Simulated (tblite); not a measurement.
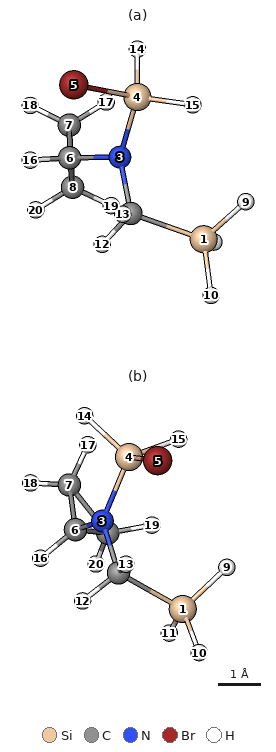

The structure of C4H12BrNSi2 before (top) and after (bottom) a relaxation, at one scale.

Style: ball-and-stick. Shown from a free direction.

Computed with tblite, GFN2-xTB geometry optimisation, gas phase. 

**Describe what moved and what it gained.**

The energy falls by 7.88 kcal/mol in 255 geometry steps. The Br atom moves most after the best rigid fit: 2.06 Å. Largest moves by element: Br 2.06 Å, H 1.75 Å, C 0.92 Å, Si 0.55 Å, N 0.49 Å. Some distances before and after: C–N 1.501 → 1.422 Å, C–Si 1.886 → 1.915 Å, H–Si 1.492 → 1.464 Å, N–Si 1.733 → 1.706 Å. Among the angles between lasting bonds that change: N–Si–H 108.8° → 117.0°, Br–Si–H 109.3° → 103.5°, Br–Si–H 110.2° → 105.2°.

Cost: the GFN2-xTB geometry optimisation behind this (20 atoms in its input) needed 4.7 s of wall time on one thread of Arm Neoverse N1, with a peak memory of 0.18 GiB. The host was shared with other jobs, which can slow a run.
